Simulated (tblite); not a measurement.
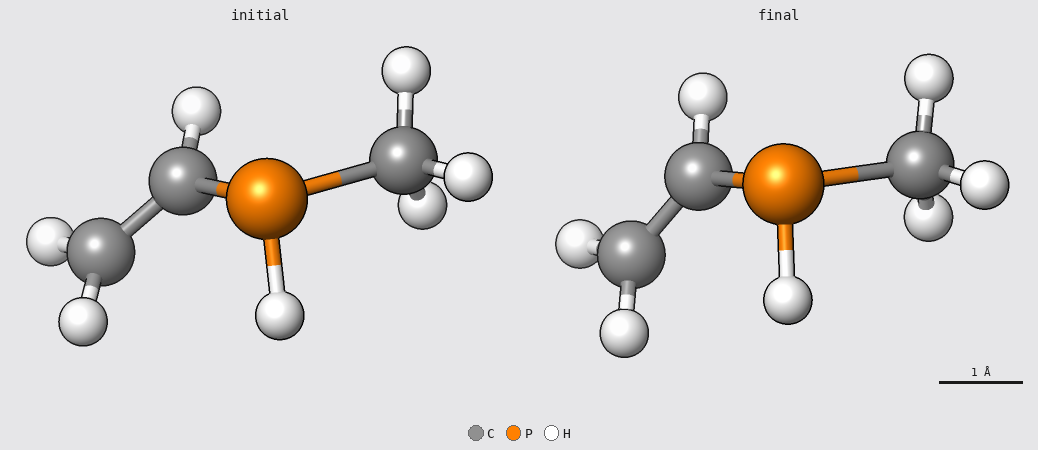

The structure of C$_{3}$H$_{7}$P before (left) and after (right) a relaxation, at one scale.

Style: ball-and-stick. Shown from a free direction.

Computed with GFN2-xTB geometry optimisation, gas phase in tblite 0.8.0. 

**Describe what moved and what it gained.**

The energy falls by 0.091 eV in 59 geometry steps. An H atom moves most after the best rigid fit: 0.36 Å. Largest moves by element: H 0.36 Å, P 0.20 Å, C 0.15 Å. Some distances before and after: C–C 1.342 → 1.323 Å, C–P 1.839 → 1.857 Å, H–P 1.419 → 1.401 Å, C–P 1.834 → 1.817 Å. Among the angles between lasting bonds that change: P–C–H 121.0° → 114.1°, C–C–P 120.2° → 125.3°, C–P–H 99.5° → 95.6°. The run took 0.15 s on 1 thread of Arm Neoverse V2 (shared host).
